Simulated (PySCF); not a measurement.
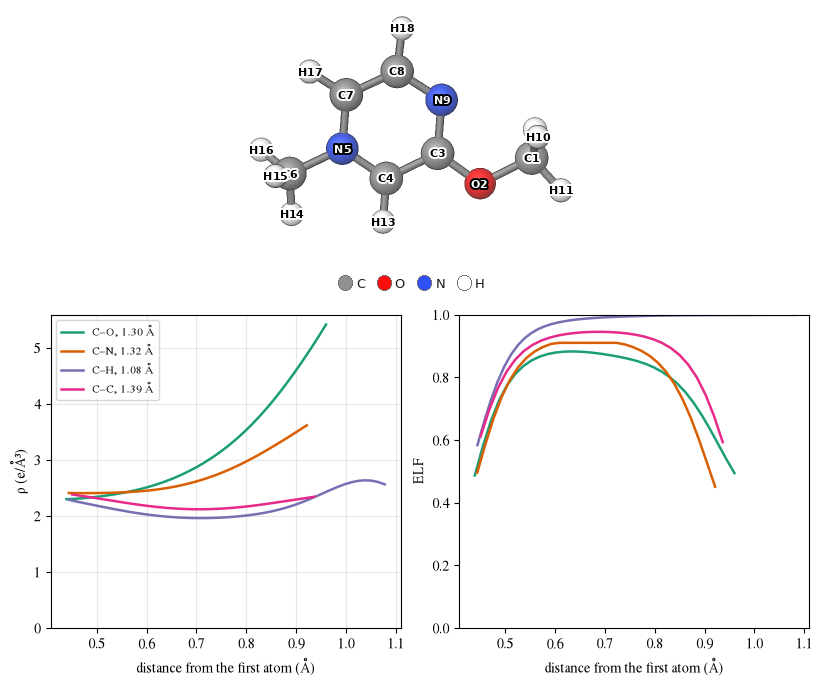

The picture shows: C₆H₉N₂O (SMILES COc1c[n+](C)ccn1) (charge +1). Total electron density and ELF along straight lines between neighbouring atoms. The curves leave out the atomic cores. The structure is drawn too.

Geometry: GFN2-xTB.

All numbers below come from PBE0/pcSseg-1, SCF density, gas phase, non-relativistic (PySCF).

```xyz
18

C     3.2690    0.0938   -0.2448
O     2.0879   -0.7095   -0.2645
C     0.9417   -0.1144   -0.1036
C    -0.2333   -0.9089   -0.1123
N    -1.4120   -0.3300    0.0569
C    -2.6185   -1.1235    0.0848
C    -1.4926    0.9992    0.2300
C    -0.3245    1.7476    0.2255
N     0.8638    1.2054    0.0650
H     3.3734    0.5903    0.7206
H     4.0941   -0.5934   -0.4128
H     3.2301    0.8487   -1.0305
H    -0.1701   -1.9770   -0.2521
H    -2.4499   -2.0949   -0.3750
H    -2.9344   -1.2782    1.1188
H    -3.4207   -0.6091   -0.4427
H    -2.4659    1.4406    0.3679
H    -0.3470    2.8198    0.3571
```

> What kind of bonding do the profiles show?

C–O (1.30 Å): ρ at the midpoint is about 2.7 e/Å³; the ELF peaks at about 0.90 between the atoms: a short, strongly polar bond.
C–N (1.32 Å): the density is about 2.5 e/Å³ at the midpoint; the ELF peaks at about 0.90 between the atoms; localised, covalent bonding.
C–H (1.08 Å): ρ is about 2.1 e/Å³ halfway; the ELF climbs to about 1 towards the hydrogen, as it does in any bond to H: a covalent bond by its length.
C–C (1.39 Å): ρ at the midpoint is about 2.1 e/Å³; the ELF peaks at about 0.95 between the atoms (a covalent bond).

Time and hardware: the PBE0/pcSseg-1 NMR shielding run behind this (18 atoms in its input) took 1.7 min (wall time) on one thread (processor not recorded).
